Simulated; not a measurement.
# Layer-resolved density of states of WGe₂P₄ monolayer

The density of states of WGe₂P₄ monolayer, projected onto the atoms of each layer (PBE-D3(BJ), 18 × 18 k-points in the plane). Symbols along the top name the layers, the dashed line is the valence edge. The brightest or darkest 1 % of values share one colour.

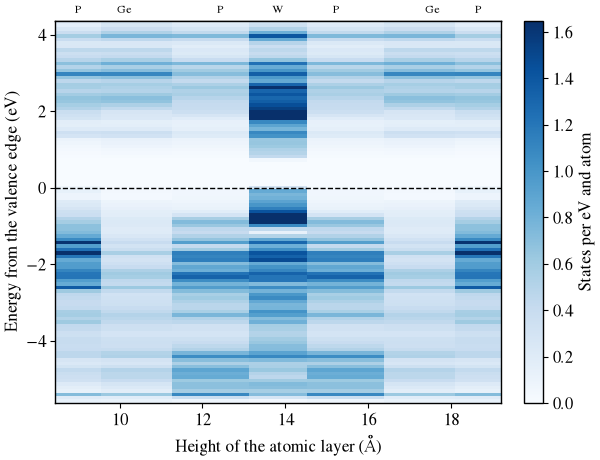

On this mesh of k-points the gap is 0.70 eV, and no layer has states in it. In the top 1 eV of the valence band the W layer at 13.8 Å has the most states per atom (1.22 per eV), in the lowest 1 eV of the conduction band the W layer at 13.8 Å (0.66). Only some of the empty bands were computed, so the map stops below the last of them and may lack states near its top. Spin–orbit coupling is left out. The sheet is a model: the run doesn't tell whether it can be made.

Measured cost: 27 s on 2 threads of Intel Xeon Platinum 8488C (Sapphire Rapids), shared host (SCF, bands and DOS, PBE-D3(BJ), Ge2P4W, 7 atoms, k-mesh 18×18×1, cutoff 420 eV).
